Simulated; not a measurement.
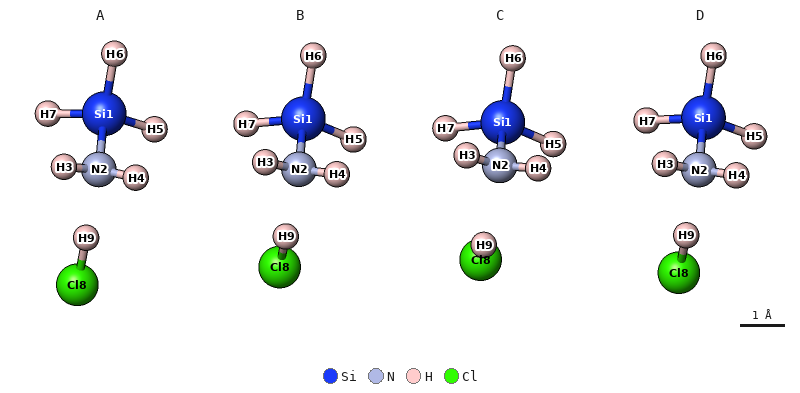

4 geometries from one relaxation of SiNH$_{6}$Cl, in shuffled order. A ball-and-stick model, seen from a free direction.

The run was meant to prepare an end point of a later path (reaction) calculation, from a guessed geometry; whether the relaxed structure still is that end point isn't judged here.

Computed with an electronic-structure code, RKS B3LYP/def2-SVP. Settings: no spin polarisation; force threshold 0.03 eV/Å; at most 50 steps.

Q: Order the frames from highest to lowest energy.

A: C, B, D, A. They are steps 0, 2, 3, 9, at +4.98 kcal/mol, +1.60 kcal/mol, +0.62 kcal/mol relative to the last. Over 8 accepted moves (9 points after the start) the energy falls by 4.98 kcal/mol. The largest force component goes from 0.77 to 0.024 eV/Å. The line search rejected the trial step at point 5 of the run, counted from 0. Cl8 moves most after the best rigid fit: 0.84 Å. By element the largest moves are Cl 0.84 Å, H 0.40 Å, N 0.30 Å, Si 0.20 Å. Among the contacts that change: Si1–N2 1.796 → 1.769 Å, Cl8–H9 1.338 → 1.333 Å, Si1–H6 1.500 → 1.495 Å. Cost: 25 s on 1 thread of Arm Neoverse V2 (shared host), peak memory 0.15 GiB.

Limits of the set-up: the start holds two separate molecules, 2.2 Å apart at their closest, whose relative position is a soft coordinate and is computed without a dispersion correction.
